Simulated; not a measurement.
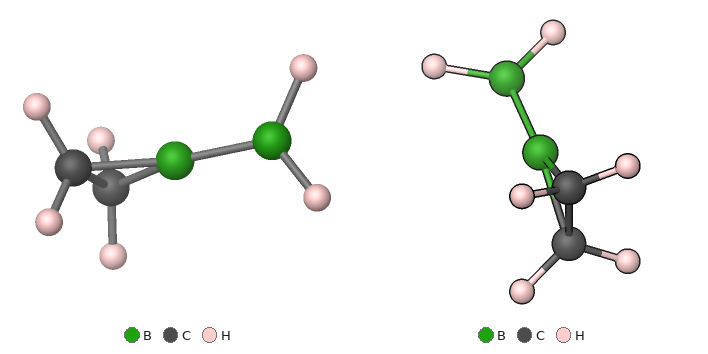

Two views of one molecule.

The computed structure is the end point of a PBE0-D4/def2-TZVP optimisation.

Identify the structure.

The molecule is C₂H₆B₂. As SMILES it reads `BB1CC1`. Independent rings (smallest set): 1 of 3 members. Among its groups: B–H bond. This geometry has C2v symmetry. Coordination, clear cases only: 1 B trigonal planar.

The parts below concern this one geometry. Atoms keep their numbers from picture to picture.

### Geometry

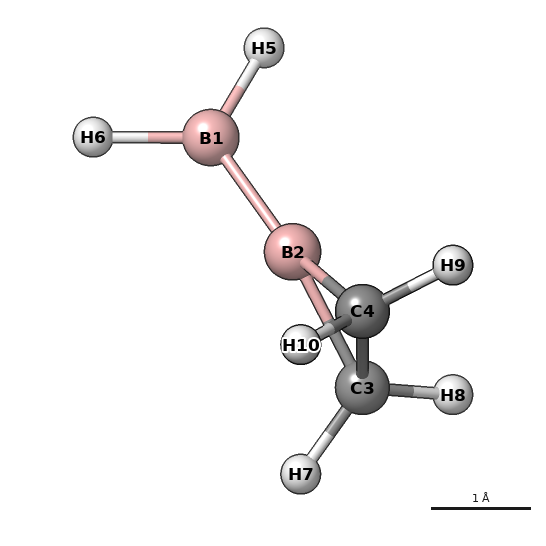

Atoms carry their numbers in the input.

What are the angles B2–B1–H5, B1–B2–C3, C3–B2–C4, B2–C3–C4, B2–C3–H7, C4–C3–H7?

```json
{"angle": "B2–B1–H5", "degrees": "121.7"}
{"angle": "B1–B2–C3", "degrees": "151.2"}
{"angle": "C3–B2–C4", "degrees": "57.4"}
{"angle": "B2–C3–C4", "degrees": "61.3"}
{"angle": "B2–C3–H7", "degrees": "117.4"}
{"angle": "C4–C3–H7", "degrees": "118.9"}
```

### Vibrations

Harmonic vibrations computed with RKS PBE0-D4/def2-TZVP at a stationary point of the same level.

How many vibrational modes are there, and where do they lie?

24 modes: 138, 197, 371, 538, 635, 657, 703, 782, 926, 937, 947, 974, 991, 1140, 1200, 1343, 1406, 1441, 2571, 2636, 3131, 3132, 3200, 3217 cm⁻¹.

### Charges

The questions are on Mulliken charges. Method: RKS PBE-D4/def2-TZVPP.

Which atom carries the highest charge (most positive or least negative)?

H7, H8, H9, H10 (0.10 e).

And the lowest?

C3, C4 (−0.20 e).

Give the Mulliken charges atom by atom.

```csv
atom,value (e)
B1,−0.04
B2,−0.02
C3,−0.20
C4,−0.20
H5,0.03
H6,0.03
H7,0.10
H8,0.10
H9,0.10
H10,0.10
```

### Electronic properties

Method: RKS HSE06 (plane-wave form)-D4/def2-TZVPP.

What does the calculation give?

- HOMO energy (Kohn–Sham orbital): −6.96 eV
- LUMO energy (Kohn–Sham orbital): −1.87 eV
- HOMO–LUMO gap: 5.08 eV
- dispersion correction: −10.9 kJ/mol

Mulliken values depend strongly on the basis set and can even reverse the polarity of a bond.

Run times: 4 timed runs behind this (inputs of 10 atoms) took 2.4 s to 1.7 min of wall time each, on 2 threads of AMD EPYC 7B13. For example: PBE-D4/def2-TZVPP single point, 2.4 s; PBE0-D4/def2-TZVP relaxation, 15 s; PBE0-D4/def2-TZVP vibrational analysis, 1.7 min. Launch command: `dft run in.yaml --threads 2 --pin off --events-out ev --progress --plain --max-ram 4352MiB`. This isn't a like-for-like benchmark. The hosts were shared with other jobs. The program was a development build.
